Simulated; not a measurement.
# SiSb: one candidate structure, part 2 of 2

Where does SiSb go from the start given, random cell with space group Imma (No. 74)?

DFT PBE, scalar-relativistic, plane waves, PAW. Earlier steps stand in the parts before.

## Step 3: The relaxation

The input, input.yaml:

```yaml
crystal:
  lattice:
    - [2.3746299207, -2.6246142393, 0.0]
    - [2.3746299207, 2.6246142393, 0.0]
    - [0.0, 0.0, 3.4395560391]
  atoms:
    - { symbol: Si, position: [0.5, 0.5, 0.0] }
    - { symbol: Sb, position: [0.0, 0.0, 0.5] }
basis:
  ecutwfc: 420
kpoints:
  mp_grid: { grid: [16, 16, 16] }
hamiltonian:
  xc: pbe
scf:
  occupations: { method: gaussian, width: 0.1 }
output:
  forces: true
  stress: true
  eigenvalues: true
relax:
  adjacent_minimum: "off"
  f_tol: 0.01
  max_steps: 80
  cell: { stress_tol: 0.05 }
```

On the command line:

```sh
$ dft run input.yaml --threads 1 --pin off --max-ram 2560MiB --backend cpu --events-out ev --progress --plain --runs-dir out
```

Log:

```text
Warning: RAYON_NUM_THREADS=1 ignored (pool sized by the plan → 1); use --threads N
Engine: dft, aarch64-unknown-linux-gnu
Pseudopotentials: kind: paw
Pseudopotential: Si, paw, valence charge 4, recommended cutoff 420 eV (normal), Si.paw
Pseudopotential: Sb, paw, valence charge 15, recommended cutoff 420 eV (normal), Sb.paw
Functional definition: PBE
  parameter kappa = 0.804
  parameter beta = 0.06672455060314922
  exchange = pbe_x(kappa = kappa, mu = beta*pi^2/3)
  correlation = pbe_c(beta = beta)
Crystal: 2 atoms, lattice volume = 42.874 Å³
Basis set: ecut = 420 eV, 825 PW (Γ), exchange–correlation on 48×48×48 points (8 copies of the dense FFT grid, shifted against one another)
Bands: 14, of which v1, the nominal top of the filled ones, is band 10 counted from 1 (9 counted from 0)
Symmetry: 8 space group operations
Space group: Cmmm (ITA 65), of the structure as read, at distance tolerance 3.5e-5 Å
k-points: 657 of 4096
Non-local potential: Si, projectors of the file, l = 0: 2, l = 1: 2, l = 2: 2
Non-local potential: Sb, projectors of the file, l = 0: 2, l = 1: 2, l = 2: 2, l = 3: 2
PAW form: soft (Blöchl's): semilocal exchange-correlation on the pseudo side does not see the compensation charge
PAW one-centre angular grid: Si, 110 points (default); XC on 64 Gauss nodes
PAW one-centre angular grid: Sb, 590 points (default); XC on 64 Gauss nodes
Initial density: superposition of atomic densities (neutral atoms: chi_scale 0, normalization atom), corrected by the library's trained network
Initial wavefunctions: pseudopotential atomic-orbital guess
Functional: x = pbe(κ = 0.804, μ = 0.2195149727645171), c = pbe(β = 0.06672455060314922)
SCF iter   1: F=—  HF=-7119.192405 eV  |F-HF|=—  |Δ(HF+E_count)|=         —  Δρ=1.09e-3  dr2=1.69e-4  ethr=1.77e-3  ⟨swp⟩=5.6  Hψ=53812  notcnv=0
preconditioner: auto → none  [metal: Δε(μ)=0.005 eV  Ē_g=9.305 eV  σ=0.100 eV  W_gap=0.03  n_scr=6 (ndim 8)  ℏωp=17.0 eV  f_vac=0.000  D(μ)=1.13/eV (n_scr^D=6)  sad-step TF]
SCF iter   2: F=—  HF=-7119.191894 eV  |F-HF|=—  |Δ(HF+E_count)|=   5.11e-4  Δρ=5.89e-4  dr2=6.53e-5  ethr=8.87e-7  ⟨swp⟩=2.7  Hψ=21168  notcnv=0
SCF iter   3: F=—  HF=-7119.191994 eV  |F-HF|=—  |Δ(HF+E_count)|=   9.95e-5  Δρ=2.28e-4  dr2=9.04e-6  ethr=3.44e-7  ⟨swp⟩=2.1  Hψ=14853  notcnv=0
SCF iter   4: F=—  HF=-7119.192009 eV  |F-HF|=—  |Δ(HF+E_count)|=   1.55e-5  Δρ=6.75e-5  dr2=1.46e-6  ethr=4.76e-8  ⟨swp⟩=2.0  Hψ=11862  notcnv=0
SCF iter   5: F=—  HF=-7119.192008 eV  |F-HF|=—  |Δ(HF+E_count)|=   8.31e-7  Δρ=2.68e-5  dr2=2.29e-7  ethr=7.70e-9  ⟨swp⟩=2.0  Hψ=12245  notcnv=0
SCF iter   6: F=-7119.192008 eV  HF=-7119.192008 eV  |F-HF|=9.38e-9  |Δ(HF+E_count)|=   1.41e-7  Δρ=5.36e-6  dr2=7.44e-9  ethr=5.26e-10  ⟨swp⟩=6.4  Hψ=39338  notcnv=0
SCF 1 converged in 6 iterations: F = -7119.192008 eV  dr2 = 7.44e-9
relax step   1: F+E_penalty+E_count = -7119.19200834 eV  Δ(F+E_penalty+E_count) = +0.000e0 eV  max|allowed force component| = 3.944e-31 eV/Å  Δτ_max = 0.0000 Å  P = +0.111 GPa  Ω = 42.874 Å³  (6 SCF iters, dr2 threshold 1.00e-7 eV, accepted)
Crystal: 2 atoms, lattice volume = 42.773 Å³
Basis set: ecut = 420 eV, 823 PW (Γ), exchange–correlation on 48×48×48 points (8 copies of the dense FFT grid, shifted against one another)
Initial density: handed on by an earlier stage of this run
Initial wavefunctions: those handed on with the density
iter 1 solved again at ethr=2.57e-6 eV; its pass at ethr=3.10e-3 eV (dr2=4.88e-4 eV) is discarded
SCF iter   1: F=—  HF=-7119.208993 eV  |F-HF|=—  |Δ(HF+E_count)|=         —  Δρ=1.06e-3  dr2=5.22e-4  ethr=2.57e-6  ⟨swp⟩=2.0  Hψ=67378  notcnv=0
preconditioner: auto → none  [metal: Δε(μ)=0.001 eV  Ē_g=9.317 eV  σ=0.100 eV  W_gap=0.00  n_scr=6 (ndim 8)  ℏωp=17.0 eV  f_vac=0.000  D(μ)=1.26/eV (n_scr^D=6)]
SCF iter   2: F=—  HF=-7119.208893 eV  |F-HF|=—  |Δ(HF+E_count)|=   9.98e-5  Δρ=4.57e-4  dr2=8.35e-5  ethr=2.57e-6  ⟨swp⟩=1.0  Hψ=9198  notcnv=0
SCF iter   3: F=—  HF=-7119.208909 eV  |F-HF|=—  |Δ(HF+E_count)|=   1.53e-5  Δρ=6.39e-5  dr2=1.16e-6  ethr=4.39e-7  ⟨swp⟩=2.0  Hψ=11657  notcnv=0
iter 4 did not close the SCF: its close was put off for the readings that it lacked (scf_convergence_deferred on its scf_iter line)
SCF iter   4: F=-7119.208909 eV  HF=-7119.208909 eV  |F-HF|=5.62e-8  |Δ(HF+E_count)|=   4.66e-7  Δρ=1.31e-5  dr2=1.08e-7  ethr=6.11e-9  ⟨swp⟩=2.2  Hψ=12950  notcnv=0
iter 5 did not close the SCF: its close was put off for the readings that it lacked (scf_convergence_deferred on its scf_iter line)
SCF iter   5: F=-7119.208909 eV  HF=-7119.208909 eV  |F-HF|=2.84e-9  |Δ(HF+E_count)|=   3.03e-8  Δρ=3.12e-6  dr2=5.66e-9  ethr=5.69e-10  ⟨swp⟩=2.1  Hψ=12019  notcnv=0
SCF iter   6: F=-7119.208909 eV  HF=-7119.208909 eV  |F-HF|=4.46e-11  |Δ(HF+E_count)|=   1.72e-9  Δρ=5.48e-7  dr2=1.14e-10  ethr=2.98e-11  ⟨swp⟩=2.0  Hψ=28748  notcnv=0
SCF 2 converged in 6 iterations: F = -7119.208909 eV  dr2 = 1.14e-10
relax step   2: F+E_penalty+E_count = -7119.20890924 eV  Δ(F+E_penalty+E_count) = -1.690e-2 eV  max|allowed force component| = 0.000e0 eV/Å  Δτ_max = 0.0000 Å  P = -0.067 GPa  Ω = 42.773 Å³  energy of the carried Pulay correction = +2.225e-5 eV  (6 SCF iters, dr2 threshold 2.00e-7 eV, accepted)
Crystal: 2 atoms, lattice volume = 41.937 Å³
Basis set: ecut = 420 eV, 807 PW (Γ), exchange–correlation on 48×48×48 points (8 copies of the dense FFT grid, shifted against one another)
iter 1 solved again at ethr=1.45e-5 eV; its pass at ethr=3.10e-3 eV (dr2=2.76e-3 eV) is discarded
SCF iter   1: F=—  HF=-7119.217791 eV  |F-HF|=—  |Δ(HF+E_count)|=         —  Δρ=2.43e-3  dr2=2.97e-3  ethr=1.45e-5  ⟨swp⟩=2.0  Hψ=67641  notcnv=0
preconditioner: auto → none  [metal: Δε(μ)=0.006 eV  Ē_g=9.428 eV  σ=0.100 eV  W_gap=0.03  n_scr=6 (ndim 8)  ℏωp=17.2 eV  f_vac=0.000  D(μ)=1.26/eV (n_scr^D=6)]
SCF iter   2: F=—  HF=-7119.217058 eV  |F-HF|=—  |Δ(HF+E_count)|=   7.33e-4  Δρ=9.90e-4  dr2=4.38e-4  ethr=1.45e-5  ⟨swp⟩=1.0  Hψ=9198  notcnv=0
SCF iter   3: F=—  HF=-7119.216995 eV  |F-HF|=—  |Δ(HF+E_count)|=   6.37e-5  Δρ=1.27e-4  dr2=4.07e-6  ethr=2.31e-6  ⟨swp⟩=2.1  Hψ=11448  notcnv=0
SCF iter   4: F=—  HF=-7119.217014 eV  |F-HF|=—  |Δ(HF+E_count)|=   1.96e-5  Δρ=2.32e-5  dr2=2.71e-7  ethr=2.14e-8  ⟨swp⟩=2.2  Hψ=12684  notcnv=0
iter 5 did not close the SCF: its close was put off for the readings that it lacked (scf_convergence_deferred on its scf_iter line)
SCF iter   5: F=-7119.217014 eV  HF=-7119.217014 eV  |F-HF|=6.35e-9  |Δ(HF+E_count)|=   3.52e-8  Δρ=4.42e-6  dr2=1.19e-8  ethr=1.43e-9  ⟨swp⟩=2.0  Hψ=12132  notcnv=0
SCF iter   6: F=-7119.217014 eV  HF=-7119.217014 eV  |F-HF|=2.36e-11  |Δ(HF+E_count)|=   3.87e-9  Δρ=5.69e-7  dr2=6.87e-11  ethr=6.28e-11  ⟨swp⟩=2.4  Hψ=30154  notcnv=0
the search or the solves at the SCF's close seem to have found levels that the self-consistency loop had missed (the run counts 3). By its estimate they hold under 1e-12 electrons; where the run keeps them, the occupations were computed again with them
SCF 3 converged in 6 iterations: F = -7119.217014 eV  dr2 = 6.87e-11
relax step   3: F+E_penalty+E_count = -7119.21701406 eV  Δ(F+E_penalty+E_count) = -8.105e-3 eV  max|allowed force component| = 1.753e-28 eV/Å  Δτ_max = 0.0000 Å  P = +1.224 GPa  Ω = 41.937 Å³  energy of the carried Pulay correction = +2.049e-4 eV  (6 SCF iters, dr2 threshold 2.00e-7 eV, accepted)
[... from here on, the SCF cycles and remarks between the steps are left out ...]
relax step   4: F+E_penalty+E_count = -7119.21753482 eV  Δ(F+E_penalty+E_count) = -5.208e-4 eV  max|allowed force component| = 5.547e-32 eV/Å  Δτ_max = 0.0000 Å  P = -1.183 GPa  Ω = 43.442 Å³  energy of the carried Pulay correction = -1.169e-4 eV  (6 SCF iters, dr2 threshold 2.00e-7 eV, accepted)
relax step   5: F+E_penalty+E_count = -7119.22080854 eV  Δ(F+E_penalty+E_count) = -3.274e-3 eV  max|allowed force component| = 7.889e-31 eV/Å  Δτ_max = 0.0000 Å  P = +0.001 GPa  Ω = 42.655 Å³  energy of the carried Pulay correction = +5.064e-5 eV  (6 SCF iters, dr2 threshold 2.00e-7 eV, accepted)
relax step   6: F+E_penalty+E_count = -7119.22084749 eV  Δ(F+E_penalty+E_count) = -3.895e-5 eV  max|allowed force component| = 4.930e-32 eV/Å  Δτ_max = 0.0000 Å  P = +0.004 GPa  Ω = 42.653 Å³  energy of the carried Pulay correction = +5.118e-5 eV  (6 SCF iters, dr2 threshold 1.52e-8 eV, accepted)
relax step   7: F+E_penalty+E_count = -7119.22089644 eV  Δ(F+E_penalty+E_count) = -4.895e-5 eV  max|allowed force component| = 1.735e-28 eV/Å  Δτ_max = 0.0000 Å  P = +0.010 GPa  Ω = 42.654 Å³  energy of the carried Pulay correction = +5.097e-5 eV  (6 SCF iters, dr2 threshold 7.85e-9 eV, accepted)
relax step   8: F+E_penalty+E_count = -7119.21327908 eV  Δ(F+E_penalty+E_count) = +7.617e-3 eV  max|allowed force component| = 2.812e-32 eV/Å  Δτ_max = 0.0000 Å  P = -0.005 GPa  Ω = 42.658 Å³  energy of the carried Pulay correction = +4.950e-5 eV  (6 SCF iters, dr2 threshold 9.16e-9 eV, rejected (line search))
relax step   9: F+E_penalty+E_count = -7119.22094854 eV  Δ(F+E_penalty+E_count) = -5.210e-5 eV  max|allowed force component| = 5.670e-31 eV/Å  Δτ_max = 0.0000 Å  P = +0.007 GPa  Ω = 42.662 Å³  energy of the carried Pulay correction = +4.913e-5 eV  (7 SCF iters, accepted)
relax step  10: F+E_penalty+E_count = -7119.21967614 eV  Δ(F+E_penalty+E_count) = +1.272e-3 eV  max|allowed force component| = 1.911e-31 eV/Å  Δτ_max = 0.0000 Å  P = -0.087 GPa  Ω = 42.710 Å³  energy of the carried Pulay correction = +3.795e-5 eV  (6 SCF iters, dr2 threshold 8.73e-9 eV, rejected (line search))
relax step  11: F+E_penalty+E_count = -7119.22100510 eV  Δ(F+E_penalty+E_count) = -5.657e-5 eV  max|allowed force component| = 0.000e0 eV/Å  Δτ_max = 0.0000 Å  P = +0.000 GPa  Ω = 42.670 Å³  energy of the carried Pulay correction = +4.743e-5 eV  (6 SCF iters, accepted)
relax step  12: F+E_penalty+E_count = -7119.22034478 eV  Δ(F+E_penalty+E_count) = +6.603e-4 eV  max|allowed force component| = 2.978e-29 eV/Å  Δτ_max = 0.0000 Å  P = +0.054 GPa  Ω = 42.628 Å³  energy of the carried Pulay correction = +5.606e-5 eV  (6 SCF iters, rejected (line search))
relax step  13: F+E_penalty+E_count = -7119.22102054 eV  Δ(F+E_penalty+E_count) = -1.543e-5 eV  max|allowed force component| = 9.861e-32 eV/Å  Δτ_max = 0.0000 Å  P = -0.014 GPa  Ω = 42.679 Å³  energy of the carried Pulay correction = +4.537e-5 eV  (6 SCF iters, accepted)
relax step  14: F+E_penalty+E_count = -7119.22102291 eV  Δ(F+E_penalty+E_count) = -2.377e-6 eV  max|allowed force component| = 0.000e0 eV/Å  Δτ_max = 0.0000 Å  P = +0.063 GPa  Ω = 42.630 Å³  energy of the carried Pulay correction = +5.582e-5 eV  (6 SCF iters, rejected (line search))
relax step  15: F+E_penalty+E_count = -7119.22102698 eV  Δ(F+E_penalty+E_count) = -6.445e-6 eV  max|allowed force component| = 2.958e-31 eV/Å  Δτ_max = 0.0000 Å  P = -0.013 GPa  Ω = 42.679 Å³  energy of the carried Pulay correction = +4.540e-5 eV  (6 SCF iters, accepted)
Initial wavefunctions: pseudopotential atomic-orbital guess (no wavefunctions were taken with the density)
iter 1 solved again at ethr=1.26e-7 eV; its pass at ethr=3.10e-3 eV (dr2=2.40e-5 eV) is discarded
SCF iter   1: F=—  HF=-7119.221038 eV  |F-HF|=—  |Δ(HF+E_count)|=         —  Δρ=5.42e-5  dr2=1.43e-7  ethr=1.26e-7  ⟨swp⟩=3.1  Hψ=78860  notcnv=0
SCF iter   2: F=—  HF=-7119.221057 eV  |F-HF|=—  |Δ(HF+E_count)|=   1.95e-5  Δρ=2.75e-5  dr2=3.60e-8  ethr=7.51e-10  ⟨swp⟩=2.4  Hψ=15040  notcnv=0
SCF iter   3: F=—  HF=-7119.221057 eV  |F-HF|=—  |Δ(HF+E_count)|=   2.53e-7  Δρ=2.12e-6  dr2=8.24e-10  ethr=1.89e-10  ⟨swp⟩=2.2  Hψ=14400  notcnv=0
SCF iter   4: F=—  HF=-7119.221057 eV  |F-HF|=—  |Δ(HF+E_count)|=  4.32e-10  Δρ=4.38e-7  dr2=2.95e-11  ethr=4.34e-12  ⟨swp⟩=2.0  Hψ=15378  notcnv=0
iter 5 did not close the SCF: its close was put off for the readings that it lacked (scf_convergence_deferred on its scf_iter line)
SCF iter   5: F=-7119.221057 eV  HF=-7119.221057 eV  |F-HF|=3.64e-12  |Δ(HF+E_count)|=  3.46e-11  Δρ=5.36e-8  dr2=5.73e-13  ethr=1.00e-12  ⟨swp⟩=1.0  Hψ=9198  notcnv=0
SCF iter   6: F=-7119.221057 eV  HF=-7119.221057 eV  |F-HF|=3.64e-12  |Δ(HF+E_count)|=  9.09e-13  Δρ=7.93e-9  dr2=1.59e-14  ethr=1.00e-12  ⟨swp⟩=4.0  Hψ=36105  notcnv=0
SCF 16 converged in 6 iterations: F = -7119.221057 eV  dr2 = 1.59e-14
relax step  16: F+E_penalty+E_count = -7119.22105733 eV  Δ(F+E_penalty+E_count) = -3.034e-5 eV  max|allowed force component| = 2.465e-31 eV/Å  Δτ_max = 0.0000 Å  P = -0.013 GPa  Ω = 42.679 Å³  stress off target by 1.50e-2 GPa  SCF on the basis re-selected at this cell (its energy is not comparable with the rows above)  (6 SCF iters)
basis re-selected at this cell: Δ(F+E_penalty+E_count) = -3.034e-5 eV, ΔP = -0.001 GPa vs the last step (what re-selecting the basis moved, of the pressure what is left beyond the Pulay correction that the steps carried, after the strain that the cell walked since its last selection, with what the two solves' SCF thresholds leave and, on support functions, any second-order correction that the steps lacked; it is no measure of the basis error at this ecutwfc). This SCF's stress stands 1.50e-2 GPa from its target on what of the cell is left free (relax.cell.stress_tol is 5.00e-2 GPa) and its largest allowed force component is 2.47e-31 eV/Å (relax.f_tol is 1.00e-2 eV/Å): within both
SCF converged after 6 iterations
Free energy (F): -7119.221057 eV
Harris-Foulkes:  -7119.221057 eV  (|F-HF|=3.64e-12)
Internal energy: -7119.215024 eV  (E = F + TS)
E sigma→0 (E₀):  -7119.218041 eV
Entropy (-TS):   -0.006033 eV (-3.016 meV/atom)
Fermi energy:    10.821066 eV
--- Per-component energies (eV) ---
  E_band       = -132.915995
  E_kinetic    = 245.003226
  E_local      = -1601.695252  (includes V_loc(G=0)·N_el)
  E_nonlocal   = 387.963045
  E_hartree    = 737.122798
  E_xc         = -193.614223
  E_vxc        = -142.905092  (∫ρ·V_xc dr)
  E_paw        = -5086.964694  (= ΣΔE_a)
  E_vpaw       = -495.527523  (= ΣTr[D̂ρ^β])
  E_aug_tail   = 0.000006  (compensation charges beyond the density's cutoff)
  E_ewald      = -1607.029931
  E_smearing   = -0.006033  (= −TS)
  E_closure    = -0.000000  (closes the sum)
  Σ components = -7119.221057   (vs F -7119.221057, Δ=0.00e0)
--- Forces (eV/Å), atoms counted from 1 ---
  atom   1  Si     0.00000000    -0.00000000     0.00000000
  atom   2  Sb     0.00000000     0.00000000     0.00000000
  max |Σ_I F_I| component: 6.90e-31 eV/Å
--- Stress (GPa, compression-positive) ---
       -0.011686      -0.000000       0.000000
       -0.000000      -0.015000      -0.000000
        0.000000      -0.000000      -0.013735
  P = ⅓ Tr σ = -0.0135 GPa (-0.135 kbar)
--- Band table (eV; the first three rows and the last of 657) ---
  k-point 0: bands = ["-18.3967", "-18.3967", "-18.3457", "-18.3457", "-18.3457", "-2.2759", "7.8593", "9.4919", "9.4923", "9.4934", "13.8152", "13.8153", "18.3567", "18.3579"]
  k-point 1: bands = ["-18.3966", "-18.3949", "-18.3462", "-18.3462", "-18.3456", "-2.2287", "7.4802", "9.5403", "9.5419", "9.6126", "13.8574", "14.1962", "18.1267", "18.1314"]
  k-point 2: bands = ["-18.3964", "-18.3897", "-18.3477", "-18.3477", "-18.3455", "-2.0871", "6.6314", "9.6853", "9.6868", "9.8405", "13.9834", "15.1802", "17.5279", "17.5371"]
  k-point 656: bands = ["-18.3748", "-18.3748", "-18.3748", "-18.3215", "-18.3215", "3.8152", "5.6515", "7.7876", "7.7881", "7.7884", "8.7086", "8.7090", "8.7093", "27.7026"]
--- Relaxed structure (15 steps of the walk, 11 accepted, 1 SCFs on fresh bases) ---
  F+E_penalty+E_count = -7119.22105733 eV   max|allowed force component| = 2.465e-31 eV/Å   (the final SCF, on the basis selected at the relaxed cell)
  cell:  # Å, volume = 42.6788 Å³
    - [2.470906315421911, -2.4712524136661953, 0.0]
    - [2.470906315421911, 2.4712524136661953, 0.0]
    - [0.0, 0.0, 3.494693026163407]
  atoms:
    - { symbol: Si, position: [0.5, 0.5, 0.0] }
    - { symbol: Sb, position: [1.5967433682864786e-34, 1.5967433682864786e-34, 0.5] }
```

Run time: 4.4 min. Hardware: 1 thread of Arm Neoverse V2, shared host; peak memory 0.64 GiB.

Relaxation path:

| step | E - E(step 1) (eV/cell) | largest force component (eV/Å) | pressure (GPa) | volume (Å³) |
| --- | --- | --- | --- | --- |
| 1 | 0.0000 | 0.0000 | 0.11 | 42.87 |
| 2 | -0.0169 | 0.0000 | -0.07 | 42.77 |
| 3 | -0.0250 | 0.0000 | 1.22 | 41.94 |
| 4 | -0.0255 | 0.0000 | -1.18 | 43.44 |
| 5 | -0.0288 | 0.0000 | 0.00 | 42.66 |
| 6 | -0.0288 | 0.0000 | 0.00 | 42.65 |
| 7 | -0.0289 | 0.0000 | 0.01 | 42.65 |
| 8 | -0.0213 | 0.0000 | 0.00 | 42.66 |
| 9 | -0.0289 | 0.0000 | 0.01 | 42.66 |
| 10 | -0.0277 | 0.0000 | -0.09 | 42.71 |
| 11 | -0.0290 | 0.0000 | 0.00 | 42.67 |
| 12 | -0.0283 | 0.0000 | 0.05 | 42.63 |
| 13 | -0.0290 | 0.0000 | -0.01 | 42.68 |
| 14 | -0.0290 | 0.0000 | 0.06 | 42.63 |
| 15 | -0.0290 | 0.0000 | -0.01 | 42.68 |
| 16 | -0.0290 | 0.0000 | -0.01 | 42.68 |

Step 1 is the start. Step 16 repeats the geometry before it on a plane-wave basis chosen anew for that cell, so its energy need not be comparable with the rows above. Steps 8, 10, 12, 14 were tried and not accepted.

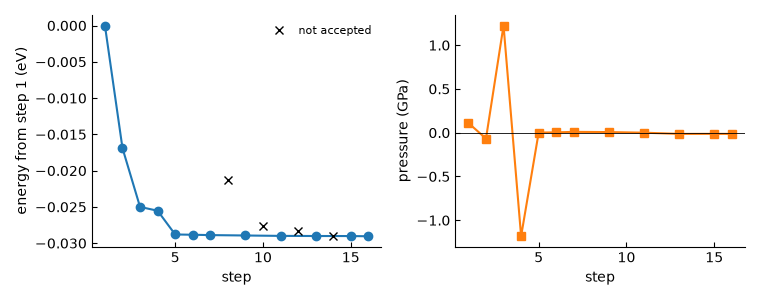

Energy and pressure along the relaxation.

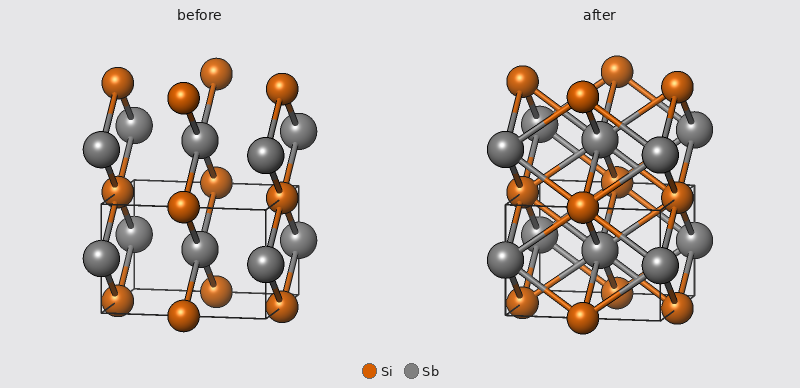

Before and after, at one scale.

Lengths and angles in the start's conventional setting:

|  | before | after | change |
| --- | --- | --- | --- |
| a (Å) | 4.749 | 4.942 | +4.1 % |
| b (Å) | 5.249 | 4.943 | -5.8 % |
| c (Å) | 3.440 | 3.495 | +1.6 % |
| volume (Å³/atom) | 21.44 | 21.34 | -0.5 % |
| shortest distance (Å) | 2.932 | 3.026 | +3.2 % |
| space group (0.01 Å) | Cmmm | Pm-3m | changed |

## Step 4: Changed: ecutwfc 14.7 Ry

The input, input.yaml:

```yaml
crystal:
  lattice:
    - [2.4709063154, -2.4712524137, 0.0]
    - [2.4709063154, 2.4712524137, 0.0]
    - [0.0, 0.0, 3.4946930262]
  atoms:
    - { symbol: Si, position: [0.5, 0.5, 0.0] }
    - { symbol: Sb, position: [0.0, 0.0, 0.5] }
basis:
  ecutwfc: "14.7 Ry"
kpoints:
  mp_grid: { grid: [16, 16, 16] }
hamiltonian:
  xc: pbe
scf:
  occupations: { method: gaussian, width: 0.1 }
output:
  forces: true
  eigenvalues: true
  stress: true
```

On the command line:

```sh
$ dft run input.yaml --threads 1 --pin off --max-ram 2560MiB --backend cpu --events-out ev --progress --plain --runs-dir out
```

Log, cut to the lines that bear on the results:

```text
Warning: basis.ecutwfc = 200.00368890801178 eV is below the records' recommended 420 eV, and the density's cutoff is lower with it unless basis.ecutrho_ratio is high enough to keep the records' density cutoff: compare with a run at a higher cutoff
Warning: RAYON_NUM_THREADS=1 ignored (pool sized by the plan → 1); use --threads N
[...]
Pseudopotentials: kind: paw
Pseudopotential: Si, paw, valence charge 4, recommended cutoff 420 eV (normal), Si.paw
Pseudopotential: Sb, paw, valence charge 15, recommended cutoff 420 eV (normal), Sb.paw
Functional definition: PBE
[...]
Crystal: 2 atoms, lattice volume = 42.679 Å³
Basis set: ecut = 200.00368890801178 eV, 257 PW (Γ), exchange–correlation on 36×36×36 points (8 copies of the dense FFT grid, shifted against one another)
Bands: 14, of which v1, the nominal top of the filled ones, is band 10 counted from 1 (9 counted from 0)
Symmetry: 8 space group operations
Space group: Cmmm (ITA 65), of the structure as read, at distance tolerance 3.5e-5 Å
k-points: 657 of 4096
[...]
SCF iter   1: F=—  HF=-7109.597989 eV  |F-HF|=—  |Δ(HF+E_count)|=         —  Δρ=6.56e-2  dr2=8.44e-1  ethr=1.77e-3  ⟨swp⟩=5.0  Hψ=45658  notcnv=0
[...]
SCF iter   6: F=-7108.959691 eV  HF=-7108.959691 eV  |F-HF|=3.85e-9  |Δ(HF+E_count)|=   1.83e-7  Δρ=3.16e-6  dr2=6.40e-9  ethr=5.26e-10  ⟨swp⟩=6.7  Hψ=39110  notcnv=0
[...]
SCF converged after 6 iterations
Free energy (F): -7108.959691 eV
[...]
E sigma→0 (E₀):  -7108.956821 eV
Entropy (-TS):   -0.005739 eV (-2.869 meV/atom)
Fermi energy:    10.903430 eV
[...]
--- Forces (eV/Å), atoms counted from 1 ---
  atom   1  Si     0.00000000     0.00000000     0.00000000
  atom   2  Sb    -0.00000000     0.00000000     0.00000000
[...]
--- Stress (GPa, compression-positive) ---
        2.558008       0.000000       0.000000
        0.000000       2.473969       0.000000
        0.000000       0.000000       2.473155
  P = ⅓ Tr σ = 2.5017 GPa (25.017 kbar)
--- Band table (eV; the first three rows and the last of 657) ---
  k-point 0: bands = ["-19.5093", "-19.5089", "-19.5084", "-19.2574", "-19.2572", "-2.3473", "7.7221", "9.6465", "9.6470", "9.6481", "13.9384", "13.9386", "18.4831", "18.4843"]
[...]
```

Run time: 7 s. Hardware: 1 thread of Arm Neoverse V2, shared host; peak memory 0.4 GiB.

```tsv
run	ending	energy change	pressure (GPa)	gap (eV)	force (eV/Å)	cycles	time
step 3	converged	0	0.0	0.00	0.00	-	4.4 min
variant	converged	+5.13 eV/atom	2.5	0.00	0.00	6	7 s
```

Changing the cutoff moves the energy by +5.13 eV/atom, and the pressure goes from 0.0 to 2.5 GPa. The lower cutoff gives the higher energy: the smaller basis describes the state less well. The log warns that the cutoff is under what these potentials recommend, so the shift is basis error. These settings are too coarse to quote as the system's properties.

## Step 5: Results

The summary covers parts 1 to 2. Changes of volume or cell count from the first structure of part 1.

Formation energies count from the elements, computed with the same settings in runs not shown here.

```
                          quantity                                                                      value
                              cell  a = 3.495 Å, b = 3.495 Å, c = 3.495 Å, α = 90.00°, β = 90.00°, γ = 90.00°
                       space group                                                            Pm-3m (No. 221)
                            volume                                                              21.34 Å³/atom
                   gap on the mesh                                                               none (metal)
formation energy from the elements                                                             +0.540 eV/atom
```

The structure ended in another space group than at the start: Imma to Pm-3m. The formation energy of +0.54 eV/atom is positive, so the elements lie lower than this structure; another structure of the compound can lie lower. The runs treat Sb without spin-orbit coupling.
